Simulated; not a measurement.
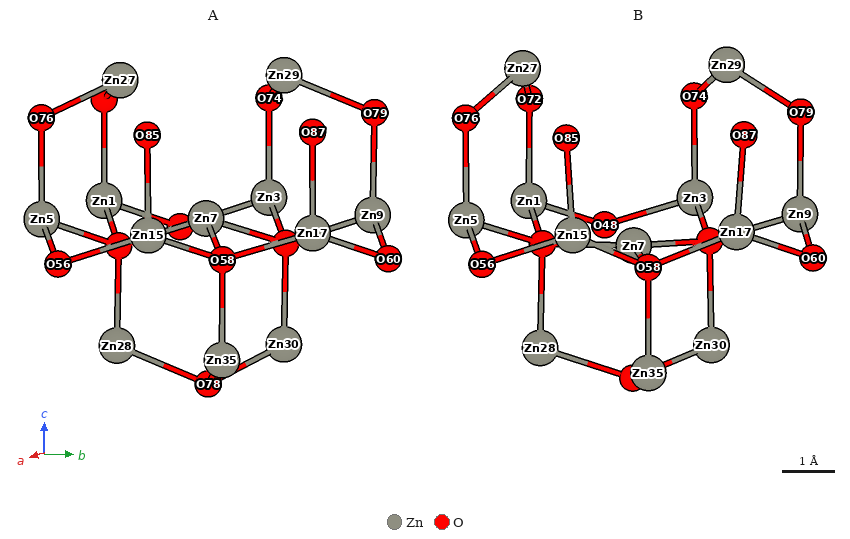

Two geometries of a defect cell of composition Zn47O47 (cell charge +1), drawn at one scale. One is the start of a relaxation, the other its converged end. The picture is a ball-and-stick view of the atoms within 4.2 Å of the atom that moves most (axes of the cell of the calculation (origin shifted)), seen slightly off an axis.

Theory: DFT, PBEsol, PAW, plane waves. Set-up: plane-wave cutoff 420 eV; k-point mesh 1 × 1 × 1; mesh shifted by (0.25, 0.25, 0.25); collinear spin; atoms relaxed in a fixed cell; force threshold 0.03 eV/Å; at most 80 steps.

**Which one is relaxed?**

Structure B is the relaxed one. A Zn atom moves most: 0.53 Å roughly along −c. By element the largest moves are Zn 0.53 Å, O 0.28 Å. The cell stays as it was. Some distances before and after: O–Zn 2.044 → 1.886 Å, O–Zn 1.992 → 1.886 Å, O–Zn 1.955 → 2.051 Å, O–Zn 1.935 → 2.029 Å. Among the angles between lasting bonds that change: Zn–O–Zn 109.4° → 93.0°, Zn–O–Zn 106.9° → 93.1°, O–Zn–O 109.7° → 120.8°. The energy falls by 2.392 eV per cell of the calculation in 5 geometry steps. Largest force component: 1.3 eV/Å at the start, 0.026 eV/Å at the end.

Limits of the set-up: the cell is charged, on a uniform background, and energies carry no finite-size correction.

Time and hardware: the PBEsol relaxation behind this (94 atoms in its input) took 8.9 s on one NVIDIA GB200 GPU, with 8 threads of Arm Neoverse V2. Command: `dft run in.yaml --threads 8 --pin off --max-ram 118750MiB --runs-dir r --events-out ev --progress --plain --backend cuda --devices 0, --max-vram 170GiB`. The host was shared with other jobs. The program was a development build.
